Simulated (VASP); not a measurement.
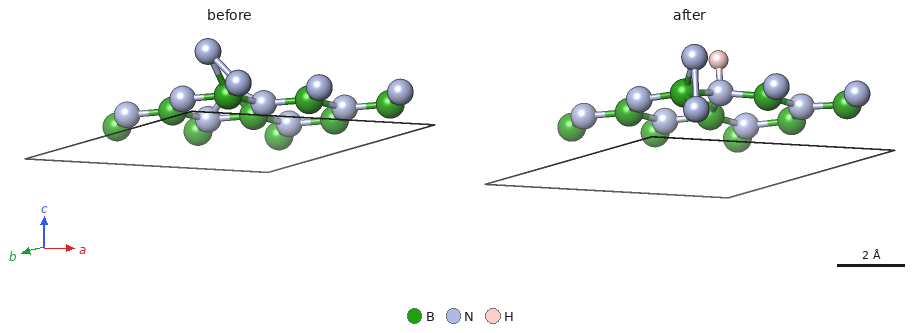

The structure of a slab of composition B9HN10 before (left) and after (right) a relaxation, at one scale.

The picture is a ball-and-stick view of the cell of the calculation, outlined in the plane, without the vacuum (origin shifted), seen from a free direction.

The run lets the atoms move in a fixed cell.

All numbers below come from Kohn-Sham DFT of a periodic cell, PBE, VASP PAW PBE potentials, recommended (VASP).

Input
```
  ALGO = Fast
  EDIFF = 1E-6
  EDIFFG = -0.03
  ENCUT = 520
  GGA = PE
  IBRION = 2
  ISIF = 2
  ISMEAR = 0
  LASPH = T
  LCHARG = F
  LREAL = Auto
  LWAVE = F
  NELM = 60
  NSW = 80
  PREC = Accurate
  SIGMA = 0.02
```

Command:
```bash
cat potpaw_PBE.64/B/POTCAR potpaw_PBE.64/N/POTCAR potpaw_PBE.64/H/POTCAR > POTCAR
mpirun -np 1 vasp_std > vasp.out
```

> Describe what moved and what it gained.

The run was cut off at its time limit before the relaxation converged, so the last structure is only a point on the way. The H atom moves most relative to the layer's centre: 1.31 Å at 58° to the normal (+c side). By element the largest moves are H 1.31 Å, N 0.89 Å, B 0.17 Å. The cell stays as it was. Near-neighbour distances that change, for instance: H–N 1.448 → 2.840 Å, B–N 2.642 → 1.610 Å, B–H 1.181 → 2.015 Å, H–N 1.448 → 1.033 Å. Bond angles that change, for instance: B–N–N 132.1° → 60.5°, N–B–N 81.7° → 121.3°, N–B–N 81.7° → 117.2°. The energy falls by 8.685 eV per cell of the calculation in 39 geometry steps. The largest force component goes from 7.9 to 0.12 eV/Å. At step 1 the optimiser overshot: the energy rose above the start, and later steps came back.

Run time: the PBE relaxation behind this (20 atoms in its input) was stopped at its time limit after 67 min of wall time on one MPI rank of Intel Xeon Platinum 8488C (Sapphire Rapids). The host was shared, so the time is rough.
